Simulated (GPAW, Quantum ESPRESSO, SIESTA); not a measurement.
# Out-of-plane response of tetragonal ZrO2 under biaxial strain, QE, PBE

Calculated with Quantum ESPRESSO 7.5: PBE; plane waves, GBRV 1.5 ultrasoft, 50/300 Ry; k-mesh 6×6×4. The first two cell vectors are strained alike from typed lattice constants; the third vector's length and the atoms are relaxed.

```
in-plane strain (%)  100 ln(c/c at zero strain)
                 -4                       2.261
                 -3                       1.564
                 -2                       0.973
                 -1                       0.453
                  0                           0
                 +1                      -0.409
                 +2                      -0.746
                 +3                           ?
                 +4                      -1.304
```

Task: Fit a second-order form in the logarithmic strain to the rows given and interpolate to the withheld row.

Worked fit:

With u = ln[(1 + ε)/(1 + ε0)], counted from the row at ε0 = +0 % where y0 = 0, a second-order form y = y0 + a u + b u² makes v = (y − y0)/u a line in u.

```
         u         v
-0.0408220  -55.3868
-0.0304592  -51.3474
-0.0202027  -48.1619
-0.0100503  -45.0731
0.00995033  -41.1042
 0.0198026  -37.6718
 0.0392207  -33.2477
```

With n = 7: mean u = -0.00465151, mean v = -44.5704, Σ(u − ū)² = 0.0049813, Σ(u − ū)(v − v̄) = 1.3408. Slope b = 1.3408 / 0.0049813 = 269.16; intercept a = v̄ − b ū = -43.318.

At the withheld row u = 0.02956, v = a + b u = -35.36, and y = y0 + u v.

Prediction at +3: -1.045. The run gave -1.056, so the fit is high by 0.011 (1.0 % of the value).

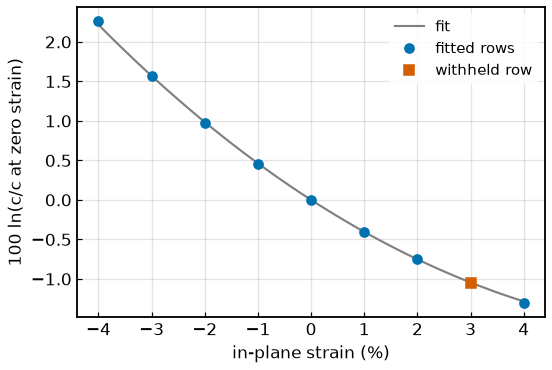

The fit, the rows that it rests on and the withheld row.

The first-order term says that the third edge changes by -0.43 % for each per cent of in-plane stretch at ε0. The second-order term makes up 22 % of v at the withheld row. Among the rows given, the largest miss of the fit is at -4, by 0.044 (1.2 % of the range of the table).

Limits: The nuclei are static. The DFT runs use Fermi–Dirac occupations of width 0.01 eV, and energies are free energies. Tetragonal ZrO2 is a high-temperature form.

Measured cost of this study's runs, whether or not they are used above (Quantum ESPRESSO's pw.x, PBE, ZrO2, 6 atoms, k-mesh 6×6×4), all on 2 MPI ranks of Arm Neoverse N1, shared host:

| run | runs | wall time |
| --- | --- | --- |
| cell relaxation | 9 | 5 to 7.4 min each |
| SCF | 9 | 42 to 56 s each |

[Logs are printed without paths, hosts, clocks, repeated set-up lines and the standing remarks that a program may print on its own settings, such as how far it seeks lower states.]

[Hosts, paths, dates, database ids (printed as entryN), source tags and the programs' standing remarks are cut or masked in the printed files.]
